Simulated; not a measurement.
## Electronic structure of C2H7BZn in real space

```tsv
atom	x (Å)	y (Å)	z (Å)
C	0.3191	1.3225	1.5950
C	-0.0110	0.3418	0.4449
B	-0.9392	1.1272	-0.5702
Zn	-1.4224	-0.4304	-2.3062
H	0.8423	2.2188	1.2236
H	-0.5944	1.6636	2.1090
H	0.9679	0.8489	2.3506
H	-0.5021	-0.5488	0.8711
H	0.9334	0.0043	-0.0135
H	-2.1239	1.2541	-0.3361
H	-0.4489	1.8914	-1.3763
```

Geometry: B3LYP-D3(BJ)/def2-SVP.

All numbers below come from an electronic-structure code, isolated molecule in a Gaussian basis; Kohn-Sham density functional theory, functional PBE0.

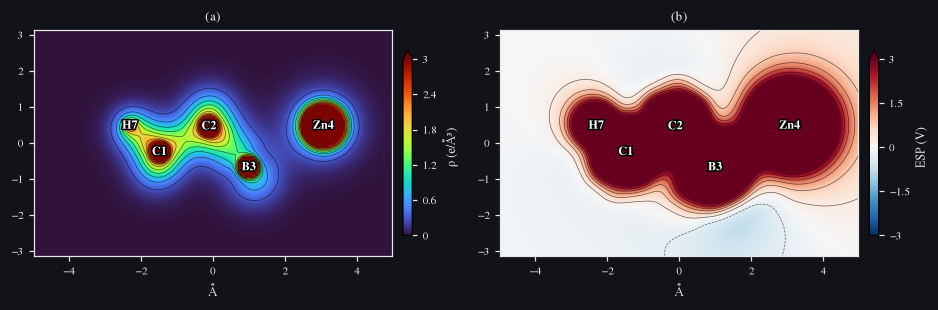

Figure 1. (a) electron density; (b) molecular electrostatic potential on the plane of atoms C1, C2 and B3.

**Interpret the plot.**

The plane passes through C, B, Zn and H nuclei. C–C (1.55 Å): the density is about 1.5 e/Å³ at the midpoint. C–B (1.58 Å): the density is about 1.4 e/Å³ at the midpoint. Zn–B (2.38 Å): the density is about 0.25 e/Å³ at the midpoint. C–H (1.10 Å): ρ at the midpoint is about 1.9 e/Å³. In this plane, outside the dense part of the molecule, the potential is most negative (−0.7 V) near H10, which lies off the plane.

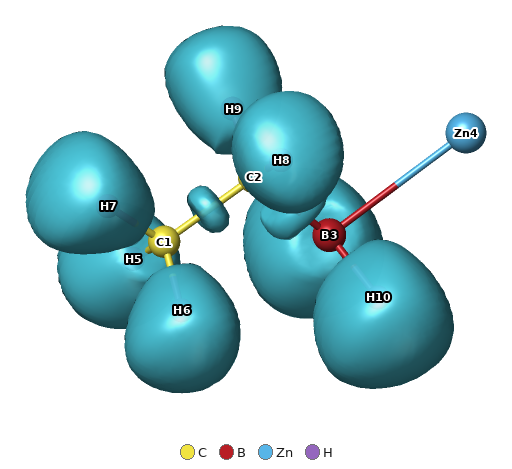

Figure 2. Isosurface of the ELF at 0.85 (cyan), seen at a tilt. Only the valence region is drawn (cores and ρ < 0.01 e/Å³ removed).

**What do the ELF domains correspond to?**

At this value the surface marks out one region between bonded B–C atoms (shared pairs), one region between bonded C–C atoms (shared pairs) and seven regions around hydrogen nuclei. Profiles from the grid: C–C (1.55 Å): the ELF peaks at about 0.95 between the atoms; a covalent bond. C–B (1.58 Å): the ELF peaks at about 0.95 between the atoms, as expected for a covalent bond.

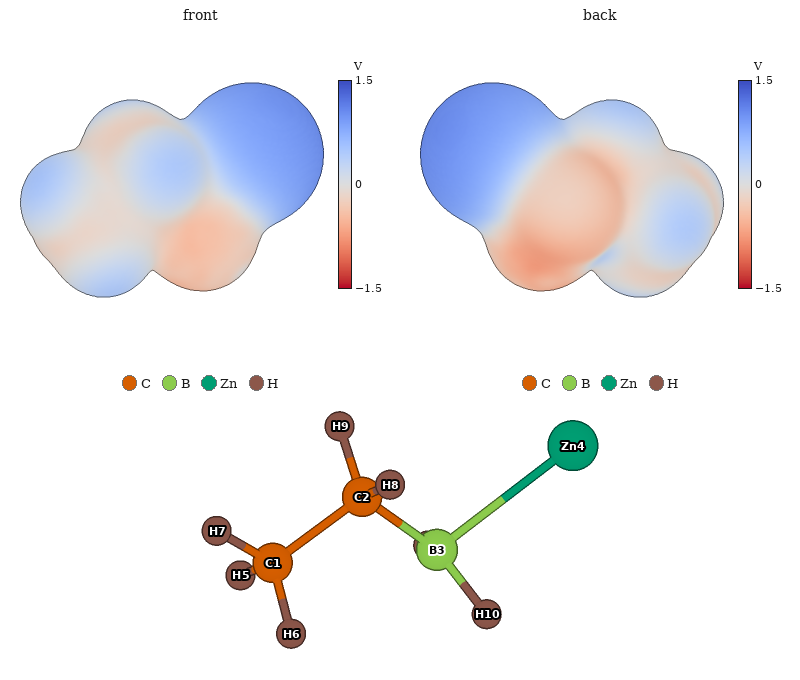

Figure 3. The molecular electrostatic potential painted on the density surface at 0.002 e/bohr³, seen from the front and from behind; the colour scale runs from red (negative) to blue (positive). The bare structure is drawn below in the same view.

**Which sites attract a positive test charge, and which a negative one?**

A positive charge is drawn to the negative regions and a negative charge to the positive ones. The most negative region (about −0.7 V) lies over H11, the most positive (about +1.0 V) over Zn4.

The run behind this (11 atoms in its input) took 9.9 s on 2 threads of Arm Neoverse V1. Launch command: `dft run input.yaml --threads 2 --pin off --max-ram 4350MiB --events-out events.jsonl --progress --plain --runs-dir runs`. The host was shared, so the time is rough. The program was a development build.
